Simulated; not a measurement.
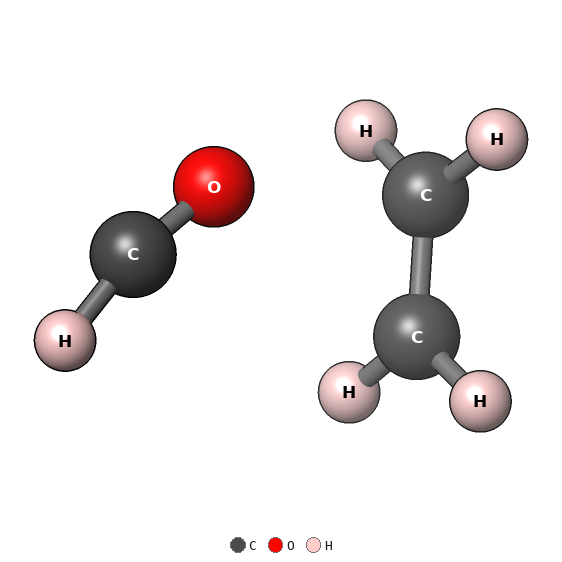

Every bond is drawn as one stick, whatever its order.

State: charge +1, singlet. The computed structure is the end point of a PBE-D4/def2-SVP optimisation. No frequency run is at hand to confirm it as a minimum.

Describe the molecule.

It has 9 atoms: 3 carbon, 5 hydrogen and 1 oxygen (C₃H₅O⁺). Judged by distances it falls into 2 fragments: CHO, C2H4. Coordination, clear cases only: 2 C trigonal planar.

Cost: the calculation behind this (9 atoms in its input) took 15 s (wall time) on 2 threads of Arm Neoverse V2. The host was shared with other jobs. The program was a development build.
